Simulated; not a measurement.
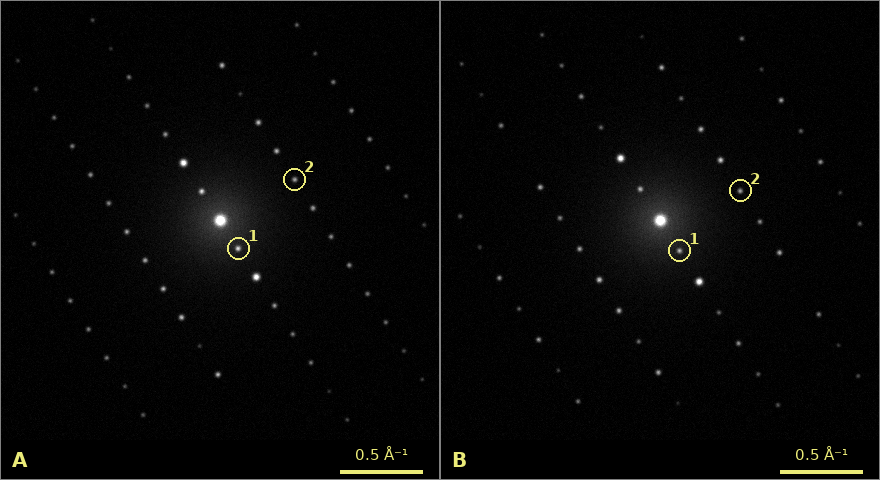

Kinematic electron diffraction patterns (200 kV, B = 0.5 Å², same scale) along [1-10] of the run's own cell, for the start and the end of one relaxation of Be3F2 with DFT PBE, scalar-relativistic, plane waves, PAW. k mesh 16×8×8. The start is a generated model structure, and the relaxation ends in the nearest stationary point of its symmetry, not necessarily the ground state. Spot 1 is 0 0 -1 and spot 2 is 1 1 -1 in both.

Start structure:

```
Be F
1.0
     2.48670    0.00000    0.00000
    -1.23203    4.52584    0.00000
    -1.16255   -1.06158    4.81380
Be F
3 2
Direct
  0.79275 0.65750 0.54334
  0.95393 0.32392 0.19494
  0.23249 0.35723 0.73120
  0.99919 0.00327 0.61711
  0.32565 0.10677 0.15062
```

Question: Which pattern belongs to the start structure, and which to the relaxed one?

Answer: A is the start: its cell gives d(1) = 4.814 Å, d(2) = 1.916 Å and an angle of 85.9°. B is the relaxed structure, with d(1) = 4.455 Å (-7.5 %), d(2) = 1.909 Å (-0.4 %) and 77.4°.

Question: Name reflections whose intensity changes strongly on relaxation.

Answer: 1 1 -4 fades out of sight; 2 2 0 goes from 4 to 9.4 % of the strongest spot; 1 1 -3 goes from 6 to 13 % of the strongest spot; 1 1 -2 goes from 10 to 5.5 % of the strongest spot.

Question: What did the relaxation do to the structure and the energy?

Answer: The volume changed by -4.2 % to 10.38 Å³ an atom; with the mean shift removed, the atoms moved by up to 0.39 Å relative to the cell; the space group went from P1 (No. 1) to Cm (No. 8); the free energy fell by 14 meV an atom. Relaxed cell: a = 2.561 Å, b = 4.727 Å, c = 4.635 Å, α = 85.33°, β = 106.03°, γ = 105.71°.

The PBE cell relaxation behind this (5 atoms in its input) took 18 min of wall time on one thread of Arm Neoverse V1, with a peak memory of 0.74 GiB. The command was `dft run input.yaml --threads 1 --pin off --max-ram 2560MiB --backend cpu --events-out ev --progress --plain --runs-dir out`. The host was shared, so the time is rough. The program was a development build.
